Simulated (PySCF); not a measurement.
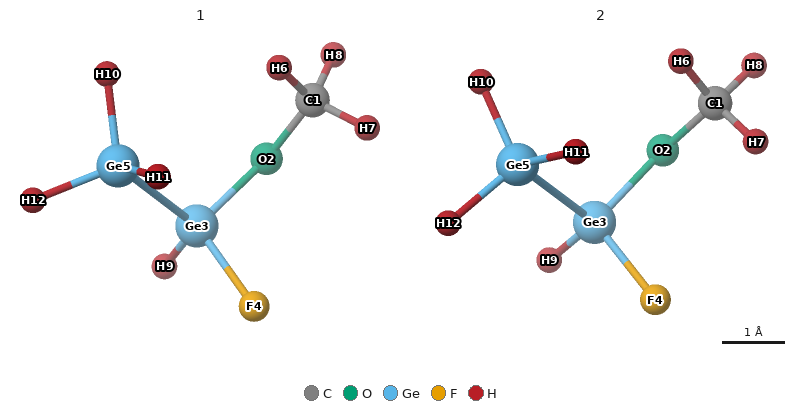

Two geometries of CH$_{7}$FGe$_{2}$O, drawn at one scale. One is the start of a relaxation, the other its converged end. The picture is a ball-and-stick view, seen at a tilt.

These are results of PBE0-D3(BJ)/def2-SVP geometry optimisation, gas phase in PySCF, not measurements. 

Q: Which of the two is the end point?

A: Structure 2 is the relaxed one. The start comes from GFN2-xTB. Its atoms were then displaced at random by about 0.01 Å. The energy falls by 0.164 eV in 12 geometry steps. The largest moves after the best rigid fit, 0.53 Å, are those of H11 and H12. By element the largest moves are H 0.53 Å, F 0.17 Å, O 0.16 Å, C 0.11 Å, Ge 0.11 Å. Some distances before and after: Ge5–H11 1.490 → 1.537 Å, Ge5–H12 1.502 → 1.537 Å, O2–Ge3 1.740 → 1.768 Å, Ge3–H9 1.507 → 1.534 Å. Bond angles that change, for instance: Ge5–Ge3–H9 127.3° → 120.0°, O2–Ge3–H9 99.1° → 105.0°, C1–O2–Ge3 126.0° → 121.0°. Among other motions, groups turn about C1–O2 by about 25°. The run took 2.5 min on 1 thread of Arm Neoverse V1, on a shared host.
